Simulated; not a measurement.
## CdO (model cell, started as NiAs type): heat capacity C_V against temperature, fitted and tested on a withheld row

System: CdO (model cell, started as NiAs type), 2 Cd and 2 O in the cell, space group P6_3/mmc. Cell as run: a = 3.253, b = 3.253, c = 5.717 Å, angles 90.0, 90.0, 120.0°, 4 atoms. From the study “CdO (model cell, started as NiAs type): phonons and vibrational spectra”.

Method: DFT PBEsol, scalar-relativistic, plane waves, PAW; PAW set soft_1. Settings shared by all rows: cutoff 420 eV, 15×15×8 k-mesh, 3×3×2 q-mesh, Methfessel-Paxton occupations, smearing width 0.2 eV, PAW set soft 1. The program's warnings: eigensolver not converged and phonon interpolation lacks quadrupole term. A phonon run warned that its eigensolver left some bands unconverged in a pass. The starting cell was built on a prototype and not taken from a measurement, so the phase need not exist. These are harmonic frequencies at zero temperature: anharmonic shifts, linewidths and thermal expansion are left out.

Harmonic thermodynamic functions per atom, from the density of states. Interpolated from a 3×3×2 q mesh.

Computed values, one withheld:

```
temperature (K)  heat capacity C_V (J/mol-atom/K)
              0                              0.00
             50                              6.16
            100                             13.08
            200                             20.03
            300                             22.46
            400                             23.48
            500                             23.98
            600                             24.27
            700                                 ?
            800                             24.56
            900                             24.64
           1000                             24.69
```

**Question.** Choose a law, fit it, and give the withheld heat capacity C_V (temperature = 700 K).

**Law.** At high temperature the harmonic heat capacity approaches 3R as C_V = 3R (1 − Θ²/20T² + b/T⁴), a parabola in 1/T², with Θ the second-moment Debye temperature. Only rows above 0.85 × 3R are used. In symbols, C_V = c0 + c1 w + c2 w², w = 10⁴/T², with heat capacity C_V in J/mol-atom/K.

**Fit.** Least squares on 7 rows gives c0 = 24.9394, c1 = -24.7588 and c2 = 22.0181.

```
temperature (K)         w  computed     fit  computed − fit
            300   0.11111     22.46  22.460           0.000
            400    0.0625     23.48  23.478           0.002
            500      0.04     23.98  23.984          -0.004
            600  0.027778     24.27  24.269           0.001
            800  0.015625     24.56  24.558           0.002
            900  0.012346     24.64  24.637           0.003
           1000      0.01     24.69  24.694          -0.004
```

The intercept, 24.94, stands against 3R = 24.94 J/(mol K). From the linear term, Θ = √(−20 × 10⁴ c1 / c0) = 446 K.

**Prediction.** At temperature = 700 K, w = 0.020408, so the law predicts 24.443 J/mol-atom/K. The computed value is 24.44 J/mol-atom/K, within one unit of its last digit of the prediction. The row lies between fitted rows, so this is an interpolation. The miss is of the size of the rounding of the printed values.

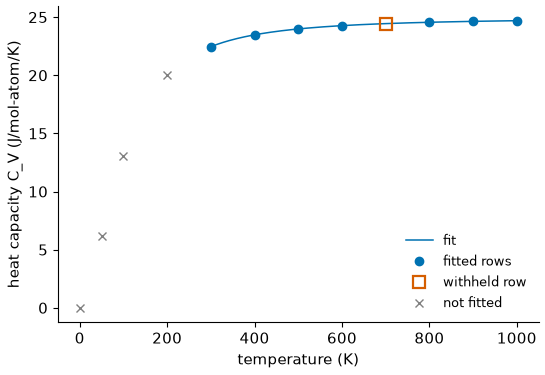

The rows, the fitted law and the withheld row.

Cost of the run (DFPT phonons, PBEsol, CdO, 4 atoms, k-mesh 15×15×8, cutoff 420 eV, q-mesh 3×3×2): 12 min of wall time on 4 threads of Arm Neoverse V1, shared host.

[Logs are printed without paths, hosts, clocks, repeated set-up lines and the standing remarks that a program may print on its own settings, such as how far it seeks lower states.]

[Hosts, paths, dates, database ids (printed as entryN), source tags and the programs' standing remarks are cut or masked in the printed files.]
